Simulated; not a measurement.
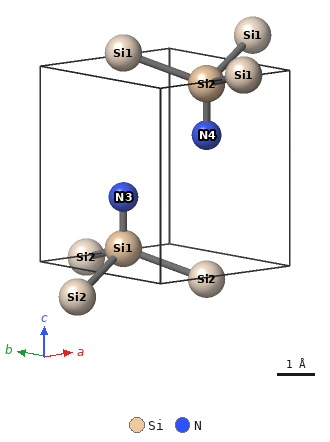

Fig. 1: The input geometry (ball-and-stick view of the cell of the calculation, seen at an oblique angle; neighbours outside the cell are drawn fainter; atoms are numbered from 1 in the order of the input). Near neighbours in the crystal (not all of them lie inside the picture): Si has 1 N at 1.46 Å and 3 Si at 2.42 Å; N has 1 Si at 1.46 Å.

## SiN: single-point calculation

The run: single-point calculation of SiN (P-3m1, 4 atoms in the cell). Method and program: DFT, PBE, plane waves, PAW, no spin polarisation.

The structure is a generated one, with these elements put on the sites of a known structure type; it need not be a known phase. Figures and captions count atoms from 1; the log counts them from 0 in places.

Input:
```yaml
crystal:
  lattice:
    - [3.92952, 0.0, 0.0]
    - [-1.96476, 3.403067, 0.0]
    - [0.0, 0.0, 5.540315]
  atoms:
    - { symbol: Si, position: [0.3333, 0.6667, 0.075] }
    - { symbol: Si, position: [0.6667, 0.3333, 0.925] }
    - { symbol: "N", position: [0.3333, 0.6667, 0.337963] }
    - { symbol: "N", position: [0.6667, 0.3333, 0.662037] }
  symmetry: { tolerance: 0.0003 }
kpoints:
  mp_grid: { grid: [5, 5, 3], shift: [0, 0, 0] }
magnetization:
  spin_polarized: false
scf:
  occupations: { method: gaussian, width: 0.2 }
  initial_density: { chi_scale: 0.3 }
hamiltonian:
  pseudopotentials: { kind: paw }
  xc: pbe
basis:
  ecutwfc: 420
output:
  forces: true
  stress: true
  eigenvalues: true
  write_density: true
  write_potential: true
  elf: true
  volumetric_format: npy
```

Run on 1 thread of Arm Neoverse V2, 24 GiB of memory available, shared host.

Launch command:
```bash
dft run input.yaml --threads 1 --pin off --max-ram 2560MiB --backend cpu --events-out ev --progress --plain --runs-dir out
```

What the program printed:
```
Warning: the atoms were moved onto the symmetric positions of the space group found under crystal.symmetry.tolerance 3.0e-4 (fractional; no operation is sought that the atoms, as they stand in a round, miss by more than twice it, and no atom is moved by as much as it), and the run uses the moved positions. Before a round's move an operation carried an atom to 3.93e-4 Å from where it should land, the largest such distance. Atom 0 (counting from 0) moved farthest, by 2.27e-4 Å; the longest move in fractions of the cell, of whichever atom, is 0.15 of the tolerance, in 1 round. To run the atoms as typed, lower crystal.symmetry.tolerance until the operations that they miss are no longer found, or set crystal.symmetry.detect: false (a key that needs symmetry detection or time reversal refuses this as the deck is read). The positions used, in the order of the run's atom list: position: [0.3333333333333333, 0.6666666666666666, 0.075]; position: [0.6666666666666666, 0.3333333333333333, 0.925]; position: [0.3333333333333333, 0.6666666666666666, 0.337963]; position: [0.6666666666666666, 0.3333333333333333, 0.662037]; The lattice was moved too: crystal.lattice misses the space group found at crystal.symmetry.tolerance 3.0e-4 in a digit that the deck types, which is why this is a warning: making the lattice exact moves one of its numbers by a whole unit of that number's last typed decimal, or more. The operation that it misses by the most changes a squared length by the fraction 1.45e-6. The run uses the lattice that is a stretch of the typed one, with no rotation, onto the one that keeps every operation to a double's rounding (on a very oblique basis the stretch itself rounds by more); the deck's lattice vector that moved farthest moved by 1.65e-6 Å. To run the lattice as typed, set crystal.symmetry.tolerance under 1.45e-6, the least fraction by which an operation that the lattice misses changes a squared length (the same key also sets how far an atom may lie from its image, so lowering it can lose operations that the atoms keep only within it), or set crystal.symmetry.detect: false, as for the atoms. crystal.lattice made exact, in Å and degrees: [[3.929521648520678, 0.0, 0.0], [-1.964760824260339, 3.403065572339813, 0.0], [0.0, 0.0, 5.540315]]. Pasted over the deck's crystal.lattice, beside positions in fractional coordinates, it runs the same cell (given as lengths and angles, that cell in the form's own orientation, a rigid turn of the misfit's size from the one run here, for which a checkpoint.post_process_only pass over this run's state can be refused: where this run relaxes nothing, give such a pass this deck's own crystal.lattice, as typed; behind a relaxation, as crystal.lattice, the state's own cell, identity.cell in its checkpoint.json), and a matrix so pasted ends this notice, except on a very skew basis of the lattice, where the rounding of the pasted numbers themselves can read as a misfit: the cell is then moved again, and that move is told again. The lattice as run is in this notice's lattice.as_run_ang field (Run.prep()["deck_notices"] in Python, the deck_notice line of an events file, deck_notices of dft run --dry-run=json, or deck_notices in record.json in the deck's checkpoint.write directory).
Engine: dft, aarch64-unknown-linux-gnu
Pseudopotentials: kind: paw
Pseudopotential: Si, paw, valence charge 4, recommended cutoff 420 eV (normal), Si.paw
Pseudopotential: N, paw, valence charge 5, recommended cutoff 420 eV (normal), N.paw
Functional definition: PBE
  parameter kappa = 0.804
  parameter beta = 0.06672455060314922
  exchange = pbe_x(kappa = kappa, mu = beta*pi^2/3)
  correlation = pbe_c(beta = beta)
Crystal: 4 atoms, lattice volume = 74.087 Å³
Basis set: ecut = 420 eV, 1459 PW (Γ), exchange–correlation on 54×54×80 points (8 copies of the dense FFT grid, shifted against one another)
Bands: 13, of which v1, the nominal top of the filled ones, is band 9 counted from 1 (8 counted from 0)
Symmetry: 12 space group operations
Space group: P-3m1 (ITA 164), of the structure as read, at distance tolerance 1.3e-3 Å
k-points: 12 of 75
Non-local potential: Si, projectors of the file, l = 0: 2, l = 1: 2, l = 2: 2
Non-local potential: N, projectors of the file, l = 0: 2, l = 1: 2, l = 2: 1
PAW form: soft (Blöchl's): semilocal exchange-correlation on the pseudo side does not see the compensation charge
PAW one-centre angular grid: Si, 110 points (default); XC on 64 Gauss nodes
PAW one-centre angular grid: N, 110 points (default); XC on 64 Gauss nodes
Initial density: superposition of atomic densities (chi_scale 0.3, normalization cell, long waves kept whole (reshape's long-wave potential 1.09 eV rms))
Initial wavefunctions: pseudopotential atomic-orbital guess
Functional: x = pbe(κ = 0.804, μ = 0.2195149727645171), c = pbe(β = 0.06672455060314922)
SCF iter   1: F=—  HF=-2036.140371 eV  |F-HF|=—  |Δ(HF+E_count)|=         —  Δρ=1.29e-1  dr2=2.95e1  ethr=3.10e-3  ⟨swp⟩=6.4  Hψ=1161  notcnv=0
preconditioner: auto → LDOS  [metal: Δε(μ)=0.164 eV  Ē_g=8.084 eV  σ=0.200 eV  W_gap=0.42  n_scr=8 (ndim 8)  ℏωp=18.3 eV  f_vac=0.010  D(μ)=2.28/eV (n_scr^D=22)  β→1.0]
SCF iter   2: F=—  HF=-2030.892939 eV  |F-HF|=—  |Δ(HF+E_count)|=    5.25e0  Δρ=4.73e-2  dr2=9.38e-1  ethr=3.10e-3  ⟨swp⟩=3.6  Hψ=478  notcnv=0
SCF iter   3: F=—  HF=-2031.130490 eV  |F-HF|=—  |Δ(HF+E_count)|=   2.38e-1  Δρ=2.33e-2  dr2=5.73e-1  ethr=3.10e-3  ⟨swp⟩=2.6  Hψ=391  notcnv=0
SCF iter   4: F=—  HF=-2031.022251 eV  |F-HF|=—  |Δ(HF+E_count)|=   1.08e-1  Δρ=5.56e-3  dr2=1.55e-2  ethr=3.10e-3  ⟨swp⟩=2.6  Hψ=285  notcnv=0
SCF iter   5: F=—  HF=-2031.022444 eV  |F-HF|=—  |Δ(HF+E_count)|=   1.93e-4  Δρ=4.72e-4  dr2=1.02e-4  ethr=8.64e-5  ⟨swp⟩=2.4  Hψ=303  notcnv=0
SCF iter   6: F=—  HF=-2031.022489 eV  |F-HF|=—  |Δ(HF+E_count)|=   4.49e-5  Δρ=6.60e-5  dr2=2.90e-6  ethr=5.66e-7  ⟨swp⟩=2.2  Hψ=270  notcnv=0
SCF iter   7: F=—  HF=-2031.022373 eV  |F-HF|=—  |Δ(HF+E_count)|=   1.16e-4  Δρ=1.83e-5  dr2=2.18e-7  ethr=1.61e-8  ⟨swp⟩=2.7  Hψ=276  notcnv=0
SCF iter   8: F=-2031.022373 eV  HF=-2031.022373 eV  |F-HF|=9.51e-9  |Δ(HF+E_count)|=   2.04e-8  Δρ=3.22e-6  dr2=1.33e-8  ethr=5.56e-10  ⟨swp⟩=11.8  Hψ=1390  notcnv=0
SCF 1 converged in 8 iterations: F = -2031.022373 eV  dr2 = 1.33e-8
  greatest PAW one-centre occupation: 0.846 electrons in one spin orbital (limit 2), on the N atom at site 3 (counted from 0), in its partial waves of l = 0
SCF converged after 8 iterations
Free energy (F): -2031.022373 eV
Harris-Foulkes:  -2031.022373 eV  (|F-HF|=9.51e-9)
Internal energy: -2030.984262 eV  (E = F + TS)
E sigma→0 (E₀):  -2031.003317 eV
Entropy (-TS):   -0.038111 eV (-9.528 meV/atom)
Fermi energy:    2.219242 eV
--- Per-component energies (eV) ---
  E_band       = -59.914405
  E_kinetic    = 339.492750
  E_local      = -694.342871  (includes V_loc(G=0)·N_el)
  E_nonlocal   = 153.473390
  E_hartree    = 213.380129
  E_xc         = -228.220332
  E_vxc        = -242.325608  (∫ρ·V_xc dr)
  E_paw        = -1280.206111  (= ΣΔE_a)
  E_vpaw       = -42.973572  (= ΣTr[D̂ρ^β])
  E_aug_tail   = 0.000187  (compensation charges beyond the density's cutoff)
  E_ewald      = -534.561404
  E_smearing   = -0.038111  (= −TS)
  E_closure    = -0.000000  (closes the sum)
  Σ components = -2031.022373   (vs F -2031.022373, Δ=0.00e0)
--- Forces (eV/Å), atoms counted from 1 ---
  atom   1  Si    -0.00000000     0.00000000    -9.77455899
  atom   2  Si     0.00000000    -0.00000000     9.77455899
  atom   3  N      0.00000000    -0.00000000    10.78079020
  atom   4  N     -0.00000000     0.00000000   -10.78079020
  max |Σ_I F_I| component: 1.85e-17 eV/Å
--- Stress (GPa, compression-positive) ---
        3.401816       0.000000       0.000000
        0.000000       3.401816       0.000000
        0.000000       0.000000      65.574233
  P = ⅓ Tr σ = 24.1260 GPa (241.260 kbar)
--- Band table (eV; the first three rows and the last of 12) ---
  k-point 0: bands = ["-12.6888", "-11.7637", "-6.0573", "-0.1298", "-0.1298", "0.1410", "0.9111", "1.2472", "1.2472", "3.8808", "4.1129", "4.1129", "6.7669"]
  k-point 1: bands = ["-12.5168", "-11.9910", "-5.9152", "-0.5805", "0.0265", "0.0265", "0.9820", "0.9820", "1.7959", "3.9010", "4.2778", "4.2778", "6.6330"]
  k-point 2: bands = ["-12.5494", "-11.7771", "-5.7648", "-1.3016", "-0.4905", "-0.1699", "0.5322", "1.3245", "1.6150", "3.0546", "3.8209", "5.0164", "6.8602"]
  k-point 11: bands = ["-12.0679", "-11.9679", "-4.4443", "-3.8321", "-1.7301", "0.1593", "0.4670", "0.6828", "1.6392", "2.2192", "3.4550", "6.3723", "9.4176"]
```

File v_z.tsv:
```
# z_ang	v_es[eV]	v_tot[eV]
# format = dft-planar-average/11
# xc	pbe
# density_cutoff_ev	1680
# datasets	Si=:simpson_from_first_knot:soft	N=:simpson_from_first_knot:soft
# lattice	3.929521649	0.000000000	0.000000000
# lattice	-1.964760824	3.403065572	0.000000000
# lattice	0.000000000	0.000000000	5.540315000
# sites	4
# site	14	0.000000000	2.268710382	0.415523625
# site	14	1.964760824	1.134355191	5.124791375
# site	7	0.000000000	2.268710382	1.872421478
# site	7	1.964760824	1.134355191	3.667893522
0.000000	-8.941886e0	-1.977682e1
0.138508	-8.655684e0	-1.942286e1
0.277016	-7.868576e0	-1.849027e1
0.415524	-6.780198e0	-1.716029e1
0.554032	-5.397460e0	-1.536712e1
0.692539	-3.592073e0	-1.303267e1
0.831047	-1.446172e0	-1.034647e1
0.969555	8.114396e-1	-7.681652e0
1.108063	2.819488e0	-5.410232e0
1.246571	3.926220e0	-4.144701e0
1.385079	3.958123e0	-4.021673e0
1.523587	3.398802e0	-4.498111e0
1.662094	2.742199e0	-5.129188e0
1.800602	2.450786e0	-5.359409e0
1.939110	2.811621e0	-4.863172e0
2.077618	3.864145e0	-3.675410e0
2.216126	5.398222e0	-1.943556e0
2.354634	7.044016e0	-2.953692e-2
2.493142	8.402730e0	1.613837e0
2.631650	9.155156e0	2.585170e0
2.770157	9.331885e0	2.838701e0
2.908665	9.155156e0	2.585170e0
3.047173	8.402730e0	1.613837e0
3.185681	7.044016e0	-2.953692e-2
3.324189	5.398222e0	-1.943556e0
3.462697	3.864145e0	-3.675410e0
3.601205	2.811621e0	-4.863172e0
3.739713	2.450786e0	-5.359409e0
3.878220	2.742199e0	-5.129188e0
4.016728	3.398802e0	-4.498111e0
4.155236	3.958123e0	-4.021673e0
4.293744	3.926220e0	-4.144701e0
4.432252	2.819488e0	-5.410232e0
4.570760	8.114396e-1	-7.681652e0
4.709268	-1.446172e0	-1.034647e1
4.847776	-3.592073e0	-1.303267e1
4.986283	-5.397460e0	-1.536712e1
5.124791	-6.780198e0	-1.716029e1
5.263299	-7.868576e0	-1.849027e1
5.401807	-8.655684e0	-1.942286e1
```

Key numbers:

- outcome: converged
- space group (tolerance 0.01 Å): P-3m1 (164)
- electrons treated: 18
- free energy: −2031.0224 eV
- Fermi energy: 2.219 eV
- pressure: 24.13 GPa
- largest force (length of the vector): 10.781 eV/Å
- wall time: 1.5 s
- peak memory: 0.27 GiB

Notes:

Settings chosen away from the usual ones: scf.occupations.method set to gaussian (from fermi_dirac); scf.occupations.width set to 0.2; scf.initial_density.chi_scale set to 0.3. These settings are looser than, or depart from, a standard set-up, so the numbers are not reference values for this system. The program warns: the structure was made exactly symmetric.
